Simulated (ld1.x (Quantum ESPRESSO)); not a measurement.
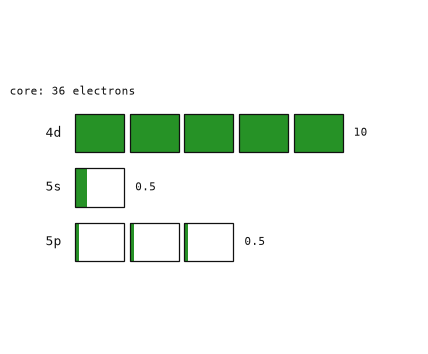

Figure 1. The valence shells of the reference configuration: a box for each of the 2l + 1 orbitals, shaded by the share of the shell that is filled, with the electron count at the right.

# Ag: pseudopotential generation

System: silver (Ag, Z = 47), core [Kr], reference valence 4d10 5s0.5 5p0.5, valence charge 11.
Method: PAW potential, PBE, scalar-relativistic, made with ld1.x (Quantum ESPRESSO) 7.5.

Input file:
```
 &input
   title='Ag', zed=47., rel=1, dft='PBE', iswitch=3,
   config='[Kr] 4d10 5s0.5 5p0.5',
   nld=3, rlderiv=2.85, eminld=-3.0, emaxld=5.0, deld=0.02
 /
 &inputp
   pseudotype=3, lpaw=.true., tm=.true., lloc=-1, rcloc=2.45,
   nlcc=.true., new_core_ps=.true., rcore=0.90,
   which_augfun='GAUSS', rmatch_augfun=0.95,
   file_pseudopw='Ag.UPF', file_wfcaegen='ae.wfc', file_wfcncgen='nc.wfc', file_beta='beta', file_chi='chi', file_wfcusgen='us.wfc'
 /
6
5S  1  0   0.50   0.00  2.10  2.45  0.0
5S  1  0   0.00   3.00  2.10  2.45  0.0
5P  2  1   0.50   0.00  1.95  2.60  0.0
5P  2  1   0.00   2.55  1.95  2.60  0.0
4D  3  2  10.00   0.00  1.05  1.20  0.0
4D  3  2   0.00  -0.25  1.05  1.20  0.0
 &test
   configts(1)='4d10 5s0.5 5p0.5'
 /
```

Hardware: 1 CPU thread, shared host.

Launched with:
```bash
ld1.x < Ag.in > Ag.out
```

Log:
```
     Program LD1 v.7.5
     --------------------------- All-electron run ----------------------------

     Ag
     scalar relativistic calculation

     atomic number is 47.00
     dft =PBE   lsd =0 sic =0 latt =0  beta=0.20 tr2=1.0E-14
     Exchange-correlation= PBE
                           (   1   4   3   4   0   0   0)
     mesh =1237 r(mesh) =  99.46963 a.u. xmin = -7.00 dx = 0.01250
     1 Ry =  13.60569312 eV, c = 137.03599908

     n l     nl                  e(Ry)          e(Ha)          e(eV)
     1 0     1S 1( 2.00)     -1861.8321      -930.9161    -25331.5167
     2 0     2S 1( 2.00)      -274.1916      -137.0958     -3730.5662
     2 1     2P 1( 6.00)      -245.9451      -122.9725     -3346.2531
     3 0     3S 1( 2.00)       -50.3295       -25.1647      -684.7677
     3 1     3P 1( 6.00)       -41.0522       -20.5261      -558.5433
     4 0     4S 1( 2.00)        -7.0658        -3.5329       -96.1346
     4 1     4P 1( 6.00)        -4.3849        -2.1924       -59.6593
     3 2     3D 1(10.00)       -26.4246       -13.2123      -359.5250
     4 2     4D 1(10.00)        -0.6257        -0.3129        -8.5136
     5 0     5S 1( 0.50)        -0.3782        -0.1891        -5.1458
     5 1     5P 1( 0.50)        -0.0935        -0.0468        -1.2722

     final scf error:  4.9E-15 reached in  27 iterations

     Etot =  -10631.937395 Ry,   -5315.968698 Ha, -144654.877503 eV

     Ekin =   11045.532993 Ry,    5522.766497 Ha,  150282.132284 eV
     Encl =  -25696.175390 Ry,  -12848.087695 Ha, -349614.276796 eV
     Eh   =    4316.809476 Ry,    2158.404738 Ha,   58733.185005 eV
     Exc  =    -298.104474 Ry,    -149.052237 Ha,   -4055.917996 eV

     normalization and overlap integrals

     s(1S/1S) =  1.000000  <r> =   0.0311  <r2> =    0.0013  r(max) =   0.0202
     s(2S/2S) =  1.000000  <r> =   0.1349  <r2> =    0.0215  r(max) =   0.1136
     s(2P/2P) =  1.000000  <r> =   0.1177  <r2> =    0.0169  r(max) =   0.0907
     s(3S/3S) =  1.000000  <r> =   0.3685  <r2> =    0.1554  r(max) =   0.3328
     s(3P/3P) =  1.000000  <r> =   0.3676  <r2> =    0.1569  r(max) =   0.3246
     s(4S/4S) =  1.000000  <r> =   0.9122  <r2> =    0.9434  r(max) =   0.8186
     s(4P/4P) =  1.000000  <r> =   1.0012  <r2> =    1.1502  r(max) =   0.8824
     s(3D/3D) =  1.000000  <r> =   0.3458  <r2> =    0.1425  r(max) =   0.2725
     s(4D/4D) =  1.000000  <r> =   1.4089  <r2> =    2.4645  r(max) =   1.0381
     s(5S/5S) =  1.000000  <r> =   3.0983  <r2> =   11.1866  r(max) =   2.4592
     s(5P/5P) =  1.000000  <r> =   5.1060  <r2> =   31.7268  r(max) =   3.6688

     ------------------------ End of All-electron run ------------------------

     --------------------- Generating PAW atomic setup --------------------

      Generating local potential from pseudized AE potential:
      Matching radius rcloc =   2.4500

      Local pseudo, rcloc= 2.459 Estimated cut-off energy=     4.11 Ry

      Computing core charge for nlcc:

       r > 0.90 : true rho core
      Core charge pseudized with two Bessel functions
      Integrated core pseudo-charge :  11.24
      Wfc-us  5S rcutus= 2.459  Estimated cut-off energy=     7.34 Ry
      Wfc-us  5S rcutus= 2.459  Estimated cut-off energy=    14.71 Ry
      Wfc-us  5P rcutus= 2.585  Estimated cut-off energy=    10.65 Ry
      Wfc-us  5P rcutus= 2.585  Estimated cut-off energy=    16.28 Ry
      Wfc-us  4D rcutus= 1.191  Estimated cut-off energy=    79.39 Ry
      Wfc-us  4D rcutus= 1.191  Estimated cut-off energy=    80.23 Ry

     Required augmentation: GAUSS   radius:    0.950000
     Message from routine us2paw:
     GAUSS augmentation functions are ususally harder than BESSEL; use BESSEL instead unless you have discontinuity in local potential

 %%%%%%%%%%%%%%%%%%%%%%%%%%%%%%%%%%%%%%%%%%%%%%%%%%%%%%%%%%%%%%%%%%%%%%%%%%%%%%
     Error in routine new_paw_hamiltonian (1):
     negative rho
 %%%%%%%%%%%%%%%%%%%%%%%%%%%%%%%%%%%%%%%%%%%%%%%%%%%%%%%%%%%%%%%%%%%%%%%%%%%%%%

     stopping ...
```

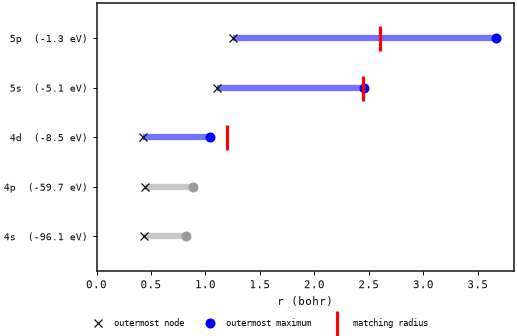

Figure 2. Outer shells of the all-electron reference atom: each bar runs from the outermost node (or the nucleus) to the outermost maximum of u(r); the tick is the radius chosen for the pseudo-wave. Shells without a tick have no pseudo-wave of their own. Levels, nodes and maxima are from ld1.x, scalar-relativistic.

- Radii against the shells: 4d: 1.20 bohr, outside the maximum; 5s: 2.45 bohr, between node and maximum; 5p: 2.60 bohr, between node and maximum.

What the run reported:

```tsv
quantity	value
outcome	ended with an error
```

Diagnosis:

The generator stopped with the message “new_paw_hamiltonian: negative rho”. In words: the spherical valence density built from the smooth waves and the augmentation charge turned negative at some radius.

Time and hardware: the run behind this lasted 0.17 s of wall time on one thread (processor not recorded).
